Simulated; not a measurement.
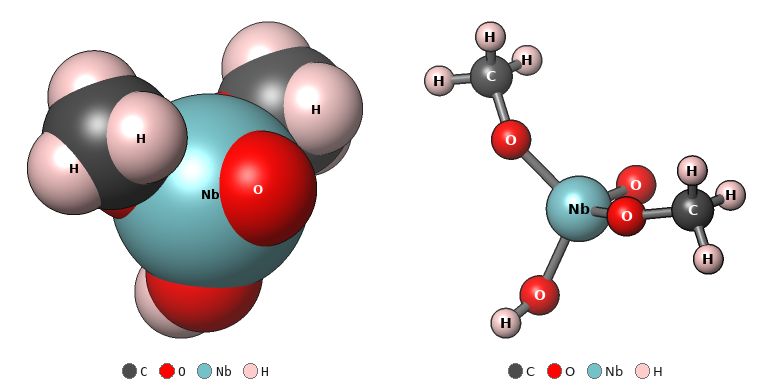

Two views of one molecule.

Charge 0, singlet. The computed structure is the end point of a PBE0-D4/def2-TZVP optimisation. No frequency run is at hand to confirm it as a minimum.

Count the atoms of each element.

Answer. C₂H₇NbO₄, 14 atoms: 2 carbon, 7 hydrogen, 1 niobium and 4 oxygen.

How many atoms are distinct by symmetry?

Answer. 9: 2 C, 2 O, 1 Nb, 1 O, 1 O, 2 H, 2 H, 2 H, 1 H.

Write the SMILES.

Answer. C[O][Nb](=[O])([OH])[O]C

The PBE0-D4/def2-TZVP relaxation behind this (14 atoms in its input) took 1.9 min on one NVIDIA H100 GPU, with 2 threads (processor not recorded). The GPU was shared, and the program was a development build.
